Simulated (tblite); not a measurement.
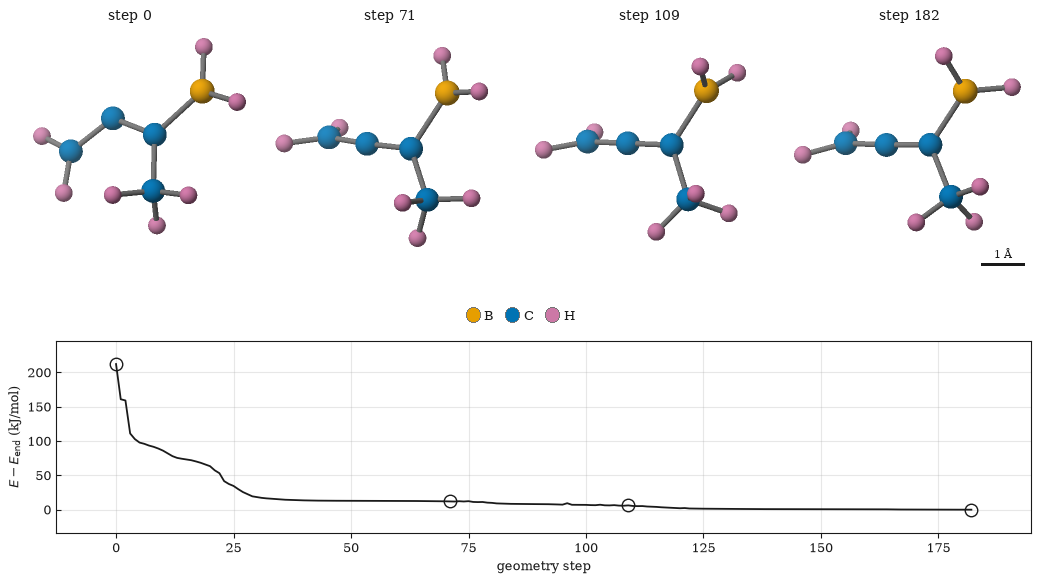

Frames of a relaxation of C4H7B (charge +1, multiplicity 2), marked on the history of the run. A ball-and-stick model, seen from a free direction.

The calculation used GFN2-xTB geometry optimisation, gas phase in tblite. 

> Describe the path.

Over 182 geometry steps the energy falls by 212.3 kJ/mol. The largest move after the best rigid fit is that of an H atom, 2.11 Å. By element the largest moves are H 2.11 Å, C 0.71 Å, B 0.41 Å. Near-neighbour distances that change, for instance: C–C 1.477 → 1.329 Å, C–C 1.329 → 1.285 Å, C–H 1.124 → 1.096 Å, B–H 1.194 → 1.168 Å. Among the angles between lasting bonds that change: C–C–C 124.0° → 176.8°, B–C–C 120.8° → 114.4°, B–C–C 117.1° → 122.8°. Among other motions, groups turn about B–C by about 110°, C–C by about 105°. Cost: 0.69 s on 1 thread of Arm Neoverse V1, on a shared host. From step 0 to 71: an H atom moves most (1.55 Å), energy −200.3 kJ/mol. From step 71 to 109: an H atom moves most (1.16 Å), energy −5.72 kJ/mol. From step 109 to 182: an H atom moves most (0.76 Å), energy −6.26 kJ/mol.
